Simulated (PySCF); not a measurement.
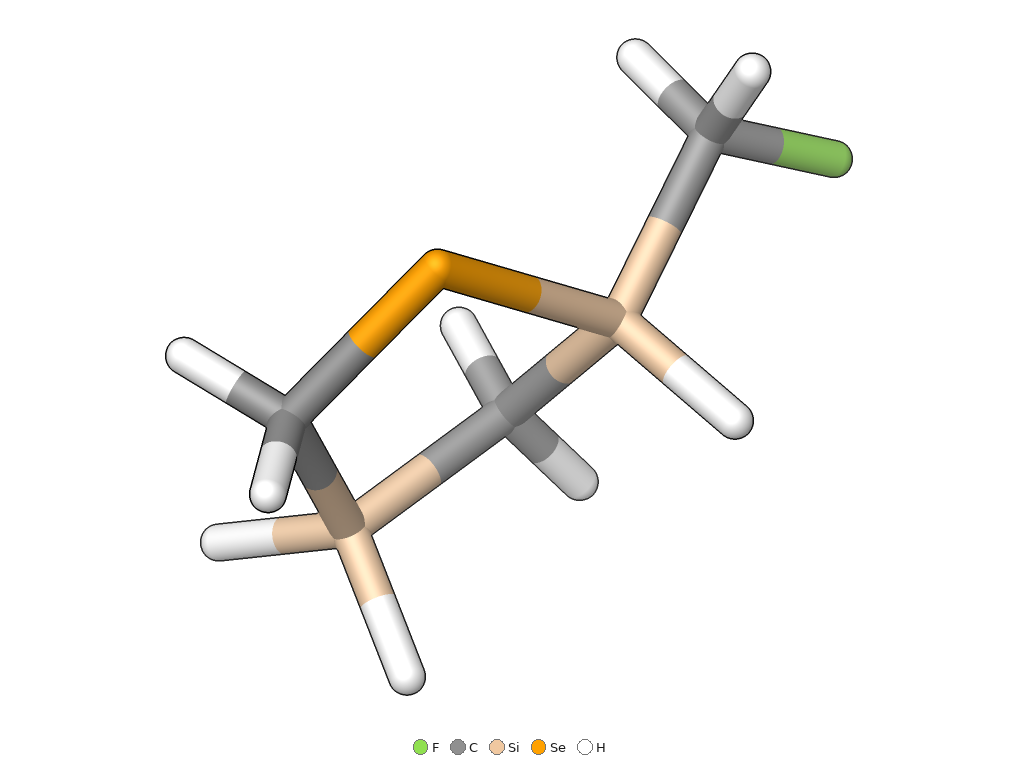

The geometry was computed by an optimisation with GFN2-xTB. No frequency run is at hand to confirm it as a minimum. Method: CAM-B3LYP/def2-SVPD, gas phase (PySCF 2.14.0). Excitations: vertical, linear response.

Predict the main results.

The species is C3H9FSeSi2 (`FC[Si@@H]1C[SiH2]C[Se]1`).
- dipole moment: 1.92 D
- HOMO energy (Kohn–Sham orbital): −7.86 eV
- LUMO energy (Kohn–Sham orbital): 0.42 eV
- HOMO–LUMO gap: 8.28 eV
- mean static polarisability: 113.0 bohr³
- lowest vertical singlet excitation: 4.76 eV
- its oscillator strength: 0.001
- brightest of the 8 lowest singlets: 6.44 eV
- its oscillator strength: 0.04

The geometry is semi-empirical. Around Se, Si such bond lengths and angles can be off by a tenth of an ångström or more and by several degrees, and values that hang on the shape move with them.

Time and hardware: the TDDFT CAM-B3LYP/def2-SVPD run behind this (16 atoms in its input) took 2.1 min of wall time on one thread of Arm Neoverse N1, with a peak memory of 1.2 GiB. The host was shared with other jobs, which can slow a run.
